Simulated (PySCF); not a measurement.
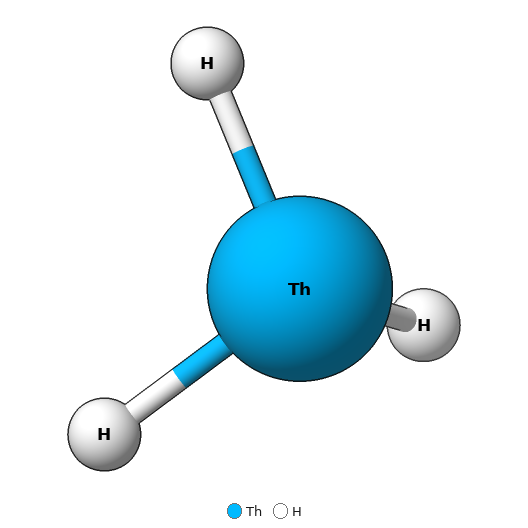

Ball-and-stick drawing of a structure. Every bond is drawn as one stick, whatever its order.

Charge +1, singlet. The geometry was computed by an optimisation with PBE0/RSC97/def2-TZVP with core potentials.

Question: Give the formula.

Answer: ThH3(+), 4 atoms: 1 thorium and 3 hydrogen.

Question: Count the bonded pairs by element.

Answer: 3 Th–H. Sticks follow a distance rule.

Question: How many sets of symmetry-equivalent atoms are there?

Answer: 2: 1 Th, 3 H.

Question: Which point group does it belong to?

Answer: C3v.

More results for the same structure follow; atom numbers are the same in all pictures, views and colours differ.

**Charges**

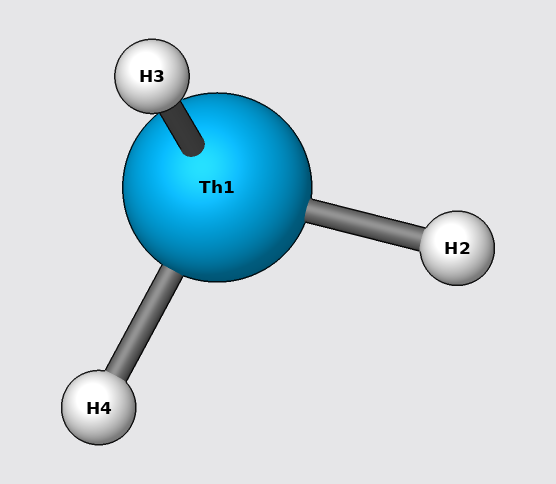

The questions are on atomic polar tensor charges. Level of theory: RKS-based PBE0, Th Stuttgart RSC 1997 with ECP60, H def2-TZVP; scalar-relativistic core potentials; density fitting (PySCF 2.14.0).

Give the atomic polar tensor charges atom by atom.

| atom | value (e) |
| --- | --- |
| Th1 | 2.08 |
| H2 | −0.36 |
| H3 | −0.36 |
| H4 | −0.36 |

**Electronic properties**

Level of theory: RKS-based PBE0, Th Stuttgart RSC 1997 with ECP60, H def2-TZVP; scalar-relativistic core potentials; density fitting (PySCF 2.14.0).

Question: What is the HOMO–LUMO gap?

Answer: 5.57 eV.

Question: Give the mean static polarisability at this level.

Answer: 48.9 bohr³.

Question: What is the HOMO energy (Kohn–Sham orbital)?

Answer: −13.36 eV.

Question: What is the ideal-gas entropy at 298 K (rigid rotor, harmonic)?

Answer: 251.4 J/(mol K).

**Vibrations**

Harmonic vibrations computed with RKS-based PBE0, Th Stuttgart RSC 1997 with ECP60, H def2-TZVP; scalar-relativistic core potentials; density fitting (PySCF 2.14.0) at a stationary point of the same level.

Question: How many vibrational modes are there, and where do they lie?

Answer: 6 modes: 405, 506, 506, 1663, 1663, 1718 cm⁻¹.

The search tried a few shapes and spins; others may lie lower.

The PySCF run behind this (4 atoms in its input) took 15 s on 4 threads (processor not recorded).
